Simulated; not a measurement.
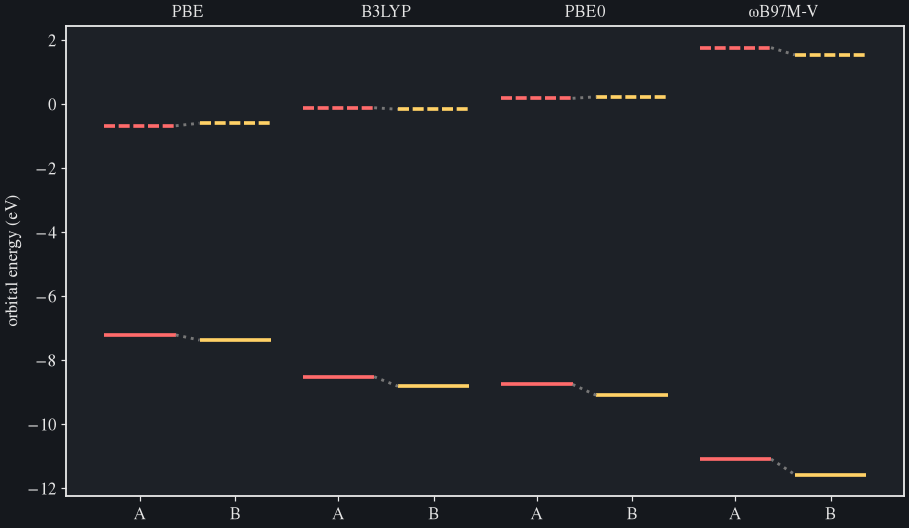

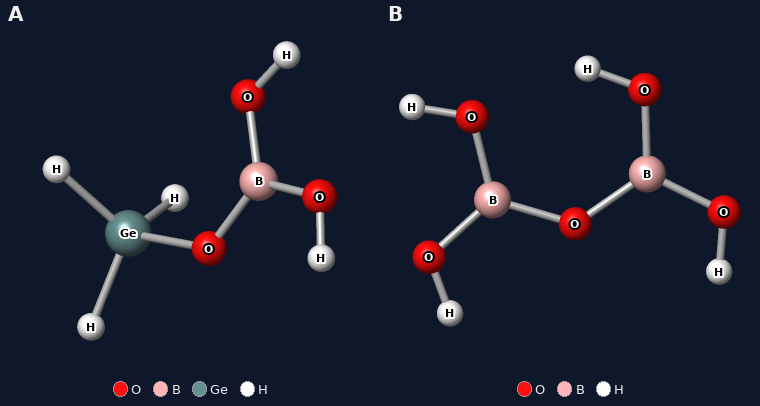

One change: A, BGeH₅O₃ (SMILES OB(O)[O][GeH3]), becomes B, B₂H₄O₅ (SMILES OB(O)OB(O)O). GeH₃ on O is replaced by BH₂O₂ (bound through B). HOMO (solid) and LUMO (dashed) computed in def2-TZVPP at PBE0-D4/def2-TZVP geometries, both minima by their frequencies, gas phase. Empty levels above zero depend strongly on the basis.

Q: What does the change do to HOMO and LUMO?

A: PBE: the HOMO falls by 0.16 eV, the LUMO rises by 0.08 eV, and the separation goes from 6.53 to 6.78 eV. B3LYP: the HOMO falls by 0.30 eV, the LUMO falls by 0.05 eV, and the separation goes from 8.40 to 8.65 eV. PBE0: the HOMO falls by 0.34 eV, the LUMO rises by 0.05 eV, and the separation goes from 8.94 to 9.33 eV. ωB97M-V: the HOMO falls by 0.48 eV, the LUMO falls by 0.23 eV, and the separation goes from 12.85 to 13.11 eV.

Q: Do the functionals agree on the effect?

A: Not on every direction; the HOMO shift lies between −0.48 and −0.16 eV and the LUMO shift between −0.23 and 0.08 eV, while the separations themselves differ by up to 6.3 eV between functionals.

Note: one conformer of each flexible molecule.
